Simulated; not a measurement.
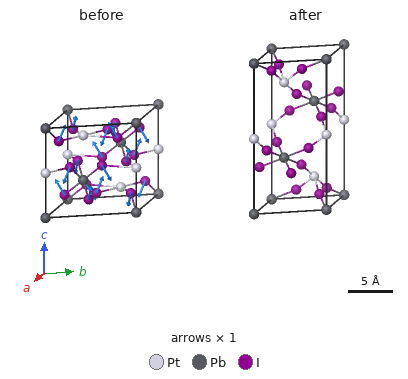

The structure of crystalline PtPbI$_{6}$ (built on the LaAlH6-166 type type) before (left) and after (right) a relaxation, at one scale. The blue arrows give the displacements (the part carried along by the change of the cell is left out), at their true length.

Style: ball-and-stick. Shown: the conventional cell (3 times the calculation's cell), slightly off an axis. Lengths and directions refer to the drawn axes.

Theory: DFT, PBEsol, plane waves, PAW. Set-up: plane-wave cutoff 420 eV; k-point mesh 4 × 4 × 4; occupations fermi dirac; smearing width 0.03 eV; no spin polarisation; cell and atoms relaxed; force threshold 0.01 eV/Å; at most 120 steps.

What changed between the two?

The largest moves relative to the cell, 2.14 Å, are those of I atoms. Pb and Pt stay in place. The drawn cell changes as follows: a = b 10.829 → 8.643 Å (−20.2 %), c 10.455 → 17.589 Å (+68.2 %); the volume changes by +7.2 %. Among the contacts that change: I–Pt 4.053 → 2.689 Å, I–Pb 2.858 → 3.147 Å. Bond angles that change, for instance: I–Pb–I 96.4° → 74.9°, I–Pb–I 83.6° → 105.1°. The space group stays R-3m (No. 166). Over 35 accepted moves (40 points after the start) the energy falls by 6.634 eV per cell of the calculation. The largest force component goes from 0.87 to 0.00013 eV/Å. The pressure goes from −0.48 to 0.00 GPa. The line search rejected the trial step at point 23 of the run, counted from 0. The SCF was repeated 4 times at an unchanged geometry on a basis and grid sized afresh for the cell, which shifted the energy by 0.108 eV per cell of the calculation at most. Cost: 3.8 min on 4 threads of Arm Neoverse V1 (shared host), peak memory 1.2 GiB.
